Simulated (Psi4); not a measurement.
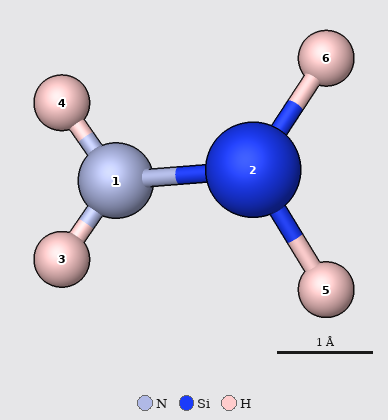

The structure (ball-and-stick view, seen at a tilt; atoms are numbered from 1 in the order of the input).

# Single-point calculation of SiNH₄

SiNH₄, multiplicity 2, computed with CASSCF/cc-pVDZ, ROHF (Psi4 1.11).

The geometry comes from this level: PBE0-D4/def2-TZVP.

The input (calc.dat):
```
memory 1600 MB

molecule molecule1 {
  0 2
  N     -0.11772994    -1.63177851     0.03949528
  Si     0.58090181     1.54069371     0.30537974
  H      1.06769526    -2.78904679    -0.90026553
  H     -0.95166608    -2.54451623     1.48834830
  H      1.24230595     2.47138383    -2.27541923
  H     -1.74157160     2.83251049     1.25534506
  units bohr
  symmetry c1
}

set {
  basis cc-pVDZ
  reference rohf
  puream true
  scf_type df
  restricted_docc [7]
  active [11]
  mcscf_type df
  mcscf_maxiter 80
  mcscf_r_convergence 0.0001
  mcscf_e_convergence 1e-06
  nat_orbs true
  maxiter 150
}

e, wfn = energy('casscf', return_wfn=True)
print_variables()
```

Hardware: 1 thread of Intel Xeon @ 2.50GHz (Skylake/Cascade Lake), 189 GiB of memory available, shared host.

Launched with:
```bash
psi4 calc.dat calc.out -n 1
```

Output:
```
Psi4 1.11 release

   => Loading Basis Set <=

    Name: CC-PVDZ
    Role: ORBITAL
    Keyword: BASIS

         ---------------------------------------------------------
                                   SCF
                             ROHF Reference
                        1 Threads,   1525 MiB Core
         ---------------------------------------------------------

  ==> Geometry <==

    Molecular point group: c1
    Full point group: C1

    Geometry (in Bohr), charge = 0, multiplicity = 2:

       Center              X                  Y                   Z               Mass
    ------------   -----------------  -----------------  -----------------  -----------------
         N           -0.426719920412    -2.071323977104    -0.148746956308    14.003074004430
         SI           0.271911829588     1.101148242896     0.117137503692    27.976926534650
         H            0.758705279588    -3.228592257104    -1.088507766308     1.007825032230
         H           -1.260656060412    -2.984061697104     1.300106063692     1.007825032230
         H            0.933315969588     2.031838362896    -2.463661466308     1.007825032230
         H           -2.050561580412     2.392965022896     1.067102823692     1.007825032230

  Running in c1 symmetry.

  Rotational constants: A =      3.09355  B =      0.46169  C =      0.42240 [cm^-1]
  Rotational constants: A =  92742.30213  B =  13841.06885  C =  12663.14855 [MHz]
  Nuclear repulsion =   57.591071191724176

  Charge       = 0
  Multiplicity = 2
  Electrons    = 25
  Nalpha       = 13
  Nbeta        = 12

  ==> Algorithm <==

  SCF Algorithm Type is DF.
  DIIS enabled.
  MOM disabled.
  Fractional occupation disabled.
  Guess Type is SAD.
  Energy threshold   = 1.00e-08
  Density threshold  = 1.00e-08
  Integral threshold = 1.00e-12

  ==> Primary Basis <==

  Basis Set: CC-PVDZ
    Blend: CC-PVDZ
    Number of shells: 26
    Number of basis functions: 52
    Number of Cartesian functions: 54
    Spherical Harmonics?: true
    Max angular momentum: 2

   => Loading Basis Set <=

    Name: (CC-PVDZ AUX)
    Role: JKFIT
    Keyword: DF_BASIS_SCF

  ==> Integral Setup <==

  DFHelper Memory: AOs need 0.007 GiB; user supplied 1.118 GiB.
  SCF_SUBTYPE=INCORE selected. In-core MEM_DF algorithm will be used.
  Using in-core AOs.

  ==> MemDFJK: Density-Fitted J/K Matrices <==

    J tasked:                   Yes
    K tasked:                   Yes
    wK tasked:                   No
    Memory [MiB]:              1144
    Algorithm:                 Core
    Schwarz Cutoff:           1E-12
    Mask sparsity (%):       0.0000
    Fitting Condition:        1E-10

   => Auxiliary Basis Set <=

  Basis Set: (CC-PVDZ AUX)
    Blend: CC-PVDZ-JKFIT
    Number of shells: 96
    Number of basis functions: 274
    Number of Cartesian functions: 311
    Spherical Harmonics?: true
    Max angular momentum: 3

  Minimum eigenvalue in the overlap matrix is 1.6041969204E-02.
  Reciprocal condition number of the overlap matrix is 3.6088011510E-03.
    Using symmetric orthogonalization.

  ==> Pre-Iterations <==

  SCF Guess: Superposition of Atomic Densities via on-the-fly atomic UHF (no occupation information).

   -------------------------
    Irrep   Nso     Nmo
   -------------------------
     A         52      52
   -------------------------
    Total      52      52
   -------------------------

  ==> Iterations <==

                           Total Energy        Delta E     RMS |[F,P]|

   @DF-ROHF iter SAD:  -345.02515402314287   -3.45025e+02   0.00000e+00
   @DF-ROHF iter   1:  -345.60292016474159   -5.77766e-01   5.40544e-03 DIIS
   @DF-ROHF iter   2:  -345.65701934165020   -5.40992e-02   3.28666e-03 DIIS
   @DF-ROHF iter   3:  -345.68295618195947   -2.59368e-02   5.48559e-04 DIIS
   @DF-ROHF iter   4:  -345.68442792294047   -1.47174e-03   1.06992e-04 DIIS
   @DF-ROHF iter   5:  -345.68450995056247   -8.20276e-05   3.00819e-05 DIIS
   @DF-ROHF iter   6:  -345.68451650886288   -6.55830e-06   6.73493e-06 DIIS
   @DF-ROHF iter   7:  -345.68451689926997   -3.90407e-07   1.66350e-06 DIIS
   @DF-ROHF iter   8:  -345.68451691958933   -2.03194e-08   3.13369e-07 DIIS
   @DF-ROHF iter   9:  -345.68451692043425   -8.44921e-10   7.70338e-08 DIIS
   @DF-ROHF iter  10:  -345.68451692048887   -5.46265e-11   1.90359e-08 DIIS
   @DF-ROHF iter  11:  -345.68451692049291   -4.03588e-12   4.81344e-09 DIIS
  Energy and wave function converged.

  ==> Post-Iterations <==

    Orbital Energies [Eh]
    ---------------------

    Doubly Occupied:

       1A    -68.786572     2A    -15.542231     3A     -6.132961
       4A     -4.238866     5A     -4.238314     6A     -4.238034
       7A     -1.133954     8A     -0.697730     9A     -0.655849
      10A     -0.529563    11A     -0.467283    12A     -0.433632

    Singly Occupied:

      13A     -0.104905

    Virtual:

      14A      0.156269    15A      0.204615    16A      0.228491
      17A      0.251321    18A      0.251560    19A      0.418976
      20A      0.433764    21A      0.477870    22A      0.515997
      23A      0.556200    24A      0.585981    25A      0.637119
      26A      0.639251    27A      0.785296    28A      0.826013
      29A      0.930631    30A      0.967541    31A      1.071121
      32A      1.080275    33A      1.203769    34A      1.231402
      35A      1.415938    36A      1.477442    37A      1.584713
      38A      1.658598    39A      1.765902    40A      1.801807
      41A      1.866536    42A      1.916532    43A      2.047015
      44A      2.156389    45A      2.242299    46A      2.305347
      47A      2.365934    48A      2.604940    49A      2.607487
      50A      2.775802    51A      3.122801    52A      3.290032

    Final Occupation by Irrep:
              A
    DOCC [    12 ]
    SOCC [     1 ]
    NA   [    13 ]
    NB   [    12 ]

  @DF-ROHF Final Energy:  -345.68451692049291

   => Energetics <=

    Nuclear Repulsion Energy =             57.5910711917241755
    One-Electron Energy =                -592.0516054599598874
    Two-Electron Energy =                 188.7760173477427941
    Total Energy =                       -345.6845169204929107

Computation Completed

Properties will be evaluated at   0.000000,   0.000000,   0.000000 [a0]

Properties computed using the SCF density matrix

 Multipole Moments:

 ------------------------------------------------------------------------------------
     Multipole            Electronic (a.u.)      Nuclear  (a.u.)        Total (a.u.)
 ------------------------------------------------------------------------------------

 L = 1.  Multiply by 2.5417464519 to convert [e a0] to [Debye]
 Dipole X            :          1.0058279           -0.7994702            0.2063577
 Dipole Y            :          0.3645395           -0.8710430           -0.5065035
 Dipole Z            :          0.8124774           -0.5862640            0.2262134
 Magnitude           :                                                    0.5918630

 ------------------------------------------------------------------------------------

	total time  =          2 seconds =       0.03 minutes
  Constructing Basis Sets for MCSCF...

   => Loading Basis Set <=

    Name: (CC-PVDZ AUX)
    Role: JKFIT
    Keyword: DF_BASIS_SCF

         ---------------------------------------------------------
                Multi-Configurational Self-Consistent Field
                            (a 'D E T C I' module)

         ---------------------------------------------------------

Warning: iopen=0,opentype!=closed. Making iopen=1

   ==> Parameters <==

    EX LEVEL       =       11      H0 BLOCKSIZE  =     1000
    VAL EX LEVEL   =        0      H0 GUESS SIZE =     1000
    H0COUPLINGSIZE =        0      H0 COUPLING   =       NO
    MAXITER        =       12      NUM PRINT     =       20
    NUM ROOTS      =        1      ICORE         =        1
    PRINT LVL      =        1      FCI           =      YES
    R CONV         = 1.00e-07      MIXED         =      YES
    E CONV         = 1.00e-06      MIXED4        =      YES
    R4S            =       NO      REPL OTF      =       NO
    DIAG METHOD    =      SEM      FOLLOW ROOT   =        0
    PRECONDITIONER = DAVIDSON      UPDATE        = DAVIDSON
    S              =   0.5000      Ms0           =       NO
    GUESS VECTOR   =  H0BLOCK      OPENTYPE      = HIGHSPIN
    COLLAPSE SIZE  =        1      HD AVG        = EVANGELISTI
    MAX NUM VECS   =       13      REF SYM       =     AUTO
    IOPEN        =      YES

    EX ALLOW       =  1  1  1  1  1  1  1  1  1  1  1
    STATE AVERAGE  =  0(1.00)

   ==> CI Orbital and Space information <==

   ------------------------------------
               Space    Total     A
   ------------------------------------
                 Nso       52    52
                 Nmo       52    52
               Ndocc       12    12
               Nsocc        1     1
   ------------------------------------
               MCSCF Spaces
   ------------------------------------
         Frozen DOCC        0     0
     Restricted DOCC        7     7
              Active       11    11
     Restricted UOCC       34    34
         Frozen UOCC        0     0
   ------------------------------------

   ==> Setting up CI strings <==

    There are 462 alpha and 462 beta strings
    The CI space requires 213444 (2.13E+05) determinants and 1 blocks

   ==> Setting up DF-MCSCF integrals <==

  DFHelper Memory: AOs need 0.007 GiB; user supplied 1.192 GiB.
  SCF_SUBTYPE=INCORE selected. In-core MEM_DF algorithm will be used.
  Using in-core AOs.

  ==> MemDFJK: Density-Fitted J/K Matrices <==

    J tasked:                   Yes
    K tasked:                   Yes
    wK tasked:                   No
    Memory [MiB]:              1220
    Algorithm:                 Core
    Schwarz Cutoff:           1E-12
    Mask sparsity (%):       0.0000
    Fitting Condition:        1E-10

   => Auxiliary Basis Set <=

  Basis Set: (CC-PVDZ AUX)
    Blend: CC-PVDZ-JKFIT
    Number of shells: 96
    Number of basis functions: 274
    Number of Cartesian functions: 311
    Spherical Harmonics?: true
    Max angular momentum: 3

  DFHelper Memory: AOs need 0.007 GiB; user supplied 1.192 GiB.
  SCF_SUBTYPE=INCORE selected. In-core MEM_DF algorithm will be used.
  Using in-core AOs.

   ==> Starting DF-MCSCF iterations <==

           Iter         Total Energy       Delta E   Orb RMS    CI RMS  NCI NORB
   @DF-MCSCF  1:   -345.701326512045   -1.6810e-02  2.18e-03  4.83e-07   12    1  Initial CI
      Warning! Maxstep = 0.57, scaling to 0.50
   @DF-MCSCF  2:   -345.745785671273   -4.4459e-02  3.85e-03  0.00e+00   12    1  TS
   @DF-MCSCF  3:   -345.770476126060   -2.4690e-02  2.51e-03  1.59e-06   12    1  TS
   @DF-MCSCF  4:   -345.779226696074   -8.7506e-03  1.21e-03  9.48e-07   12    1  TS, DIIS
   @DF-MCSCF  5:   -345.781567163754   -2.3405e-03  6.88e-04  1.16e-06   11    1  TS, DIIS
   @DF-MCSCF  6:   -345.783363362907   -1.7962e-03  5.54e-04  6.70e-07   12    1  TS, DIIS
   @DF-MCSCF  7:   -345.783763811839   -4.0045e-04  3.73e-04  5.06e-07   11    1  TS, DIIS
   @DF-MCSCF  8:   -345.784106337098   -3.4253e-04  2.44e-04  3.45e-07   11    1  TS, DIIS
   @DF-MCSCF  9:   -345.784329944688   -2.2361e-04  1.67e-04  2.07e-07   12    1  TS, DIIS
   @DF-MCSCF 10:   -345.784437569393   -1.0762e-04  1.19e-04  0.00e+00   12    1  TS, DIIS
   @DF-MCSCF 11:   -345.784483727562   -4.6158e-05  9.44e-05  8.38e-08   12    1  TS, DIIS
   @DF-MCSCF 12:   -345.784525447190   -4.1720e-05  7.22e-05  0.00e+00   12    1  TS, DIIS
   @DF-MCSCF 13:   -345.784570580988   -4.5134e-05  5.09e-05  0.00e+00   12    1  TS, DIIS
   @DF-MCSCF 14:   -345.784602391353   -3.1810e-05  3.83e-05  0.00e+00   12    1  TS, DIIS
   @DF-MCSCF 15:   -345.784635585551   -3.3194e-05  2.59e-05  0.00e+00   12    1  TS, DIIS
   @DF-MCSCF 16:   -345.784645922516   -1.0337e-05  2.10e-05  0.00e+00   12    1  TS, DIIS
   @DF-MCSCF 17:   -345.784657402466   -1.1480e-05  1.51e-05  0.00e+00   12    1  TS, DIIS
   @DF-MCSCF 18:   -345.784662404910   -5.0024e-06  9.66e-06  0.00e+00   12    1  TS, DIIS
   @DF-MCSCF 19:   -345.784662939250   -5.3434e-07  7.50e-06  0.00e+00   12    1  TS, DIIS

          @DF-MCSCF has converged!

   @DF-MCSCF Final Energy: -345.784662939249529

   Computing CI Natural Orbitals

   ==> Starting CI iterations <==

    H0 Block Eigenvalue = -345.73773103

    Simultaneous Expansion Method (Block Davidson Method)
    Using 1 initial trial vectors

     Iter   Root       Total Energy       Delta E      C RMS

   @CI  0:     0   -345.737731032445   -2.4201E+01   3.1858E-01
   @CI  1:     0   -345.780458678766   -4.2728E-02   1.0629E-01
   @CI  2:     0   -345.784123183668   -3.6645E-03   4.0216E-02
   @CI  3:     0   -345.784586072604   -4.6289E-04   1.5690E-02
   @CI  4:     0   -345.784650420859   -6.4348E-05   5.8194E-03
   @CI  5:     0   -345.784660466348   -1.0045E-05   2.4021E-03
   @CI  6:     0   -345.784662337703   -1.8714E-06   1.1711E-03
   @CI  7:     0   -345.784662799604   -4.6190E-07   5.9983E-04 c

   ==> Energetics <==

    SCF energy =         -345.684516920492911
    Total MCSCF energy = -345.784662939249529

   ==> MCSCF root 0 information <==

    MCSCF Root 0 energy =  -345.784662799604121

   Active Space Natural occupation numbers:

         A   1.985364         A   1.979619         A   1.979428
         A   1.978351         A   1.975663         A   1.002607
         A   0.022159         A   0.020942         A   0.020160
         A   0.018239         A   0.017471

   The 20 most important determinants:

    *   1   -0.973915  (    0,    0)  8AX 9AX 10AX 11AX 12AX 13AA
    *   2   -0.042871  (   32,   59)  8AX 10AX 11AX 12AX 13AA 16AX
    *   3   -0.042417  (   86,  127)  8AX 9AX 10AX 12AX 13AA 17AX
    *   4   -0.040282  (  211,  252)  8AX 9AX 10AX 11AX 13AA 18AX
    *   5   -0.035195  (    4,    8)  8AX 9AX 11AX 12AX 13AA 14AX
    *   6   -0.032767  (    8,   21)  8AX 9AX 10AX 11AX 13AA 15AX
    *   7   -0.029736  (   86,    2)  8AX 9AX 10AX 12AX 13AX 17AA
    *   8   -0.026986  (   32,    8)  8AX 9AB 10AA 11AX 12AX 13AA 14AB 16AA
    *   9   -0.026964  (    4,   59)  8AX 9AA 10AB 11AX 12AX 13AA 14AA 16AB
    *  10    0.025088  (   29,   59)  8AX 9AA 10AX 11AX 12AB 13AA 16AX
    *  11    0.025077  (   32,   56)  8AX 9AB 10AX 11AX 12AA 13AA 16AX
    *  12   -0.024680  (   32,  127)  8AX 9AB 10AX 11AA 12AX 13AA 16AA 17AB
    *  13   -0.024503  (   86,   59)  8AX 9AA 10AX 11AB 12AX 13AA 16AB 17AA
    *  14   -0.023279  (  211,    5)  8AA 9AX 10AX 11AX 12AB 13AX 18AA
    *  15    0.023075  (   10,    8)  8AX 9AX 11AX 12AX 13AA 14AB 15AA
    *  16    0.023050  (    4,   23)  8AX 9AX 11AX 12AX 13AA 14AA 15AB
    *  17    0.023017  (   12,  252)  8AB 9AX 10AX 11AX 12AA 13AA 15AA 18AB
    *  18   -0.022962  (  215,  256)  9AX 10AX 11AX 12AX 13AA 18AX
    *  19   -0.022938  (   12,   25)  9AX 10AX 11AX 12AX 13AA 15AX
    *  20    0.022912  (  211,   25)  8AA 9AX 10AX 11AX 12AB 13AA 15AB 18AA

Properties will be evaluated at   0.000000,   0.000000,   0.000000 [a0]

Properties computed using the CASSCF density matrix

 Multipole Moments:

 ------------------------------------------------------------------------------------
     Multipole            Electronic (a.u.)      Nuclear  (a.u.)        Total (a.u.)
 ------------------------------------------------------------------------------------

 L = 1.  Multiply by 2.5417464519 to convert [e a0] to [Debye]
 Dipole X            :          0.9433401           -0.7994702            0.1438699
 Dipole Y            :          0.3648359           -0.8710430           -0.5062071
 Dipole Z            :          0.7596398           -0.5862640            0.1733759
 Magnitude           :                                                    0.5540788

 ------------------------------------------------------------------------------------

  Variable Map:
  ----------------------------------------------------------------------------
  "CI CORRELATION ENERGY"        =>      -0.100145879111
  "CI ROOT 0 CORRELATION ENERGY" =>      -0.100145879111
  "CI ROOT 0 TOTAL ENERGY"       =>    -345.784662799604
  "CI TOTAL ENERGY"              =>    -345.784662799604
  "CURRENT CORRELATION ENERGY"   =>      -0.100145879111
  "CURRENT ENERGY"               =>    -345.784662799604
  "CURRENT REFERENCE ENERGY"     =>    -345.684516920493
  "DD SOLVATION ENERGY"          =>       0.000000000000
  "DETCI AVG DVEC NORM"          =>       0.000599833448
  "FCI CORRELATION ENERGY"       =>      -0.100145879111
  "FCI TOTAL ENERGY"             =>    -345.784662799604
  "HF KINETIC ENERGY"            =>     345.627094839473
  "HF POTENTIAL ENERGY"          =>    -691.311611759966
  "HF TOTAL ENERGY"              =>    -345.684516920493
  "HF VIRIAL RATIO"              =>       2.000166138830
  "MCSCF TOTAL ENERGY"           =>    -345.784662799604
  "NUCLEAR REPULSION ENERGY"     =>      57.591071191724
  "ONE-ELECTRON ENERGY"          =>    -592.051605459960
  "PCM POLARIZATION ENERGY"      =>       0.000000000000
  "PE ENERGY"                    =>       0.000000000000
  "SCF ITERATION ENERGY"         =>    -345.684516920493
  "SCF ITERATIONS"               =>      11.000000000000
  "SCF TOTAL ENERGY"             =>    -345.684516920493
  "TWO-ELECTRON ENERGY"          =>     188.776017347743

  Array Variable Map:
  ----------------------------------------------------------------------------
  "CASSCF DIPOLE"                =>       0.143869859851 ... 0.173375853153 1 by 3
  "CURRENT DIPOLE"               =>       0.206357701064 ... 0.226213399323 1 by 3
  "SCF DIPOLE"                   =>       0.206357701064 ... 0.226213399323 1 by 3
  "SCF TOTAL ENERGIES"           =>    -345.025154023143 ... -345.684516920493 1 by 12

    Psi4 run time: 0:04:34.30
```

Key numbers:

| quantity | value |
| --- | --- |
| outcome | converged |
| total energy | −345.784663 hartree |
| SCF energy | −345.684517 hartree |
| CASSCF energy | −345.784663 hartree |
| correlation energy | −0.100146 hartree |
| basis functions | 52 |
| wall time | 4.6 min |
| peak memory | 0.25 GiB |

Remarks:

The record of the run, not the program, notes: active space taken by orbital order; may be a local solution.
